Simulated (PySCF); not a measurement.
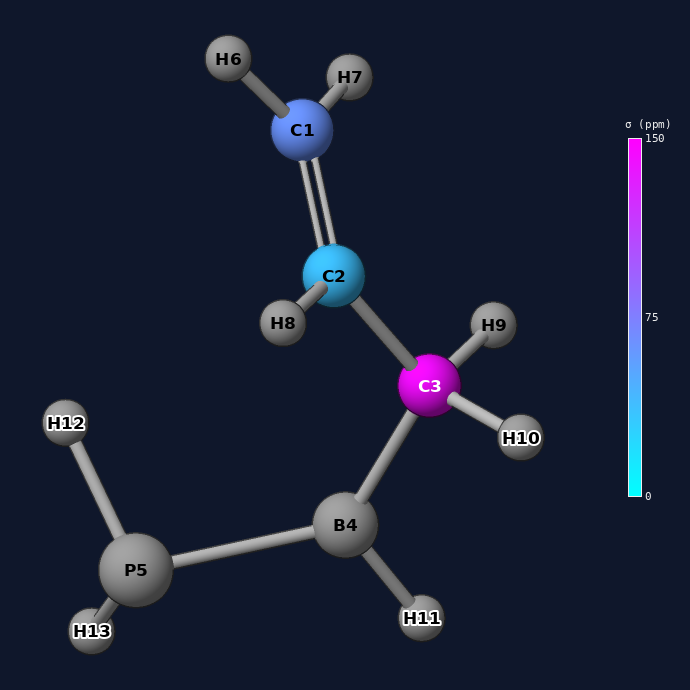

Atoms are coloured by their isotropic NMR shieldings (C only, the others grey). The computed structure is the end point of a PBE0-D3(BJ)/def2-SVP optimisation. No frequency run is at hand to confirm it as a minimum. Method: GIAO PBE0/pcSseg-1 NMR shielding, non-relativistic, IEF-PCM chloroform (PySCF 2.14.0).

List the isotropic NMR shieldings of the C atoms.

| atom | σ (ppm) |
| --- | --- |
| C1 | 63.0 |
| C2 | 36.6 |
| C3 | 142.7 |

Timing: the PBE0/pcSseg-1 NMR shielding run behind this (13 atoms in its input) needed 9.7 s on one thread of Intel Xeon at 2.6 GHz, with a peak memory of 0.75 GiB. The host was shared with other jobs.
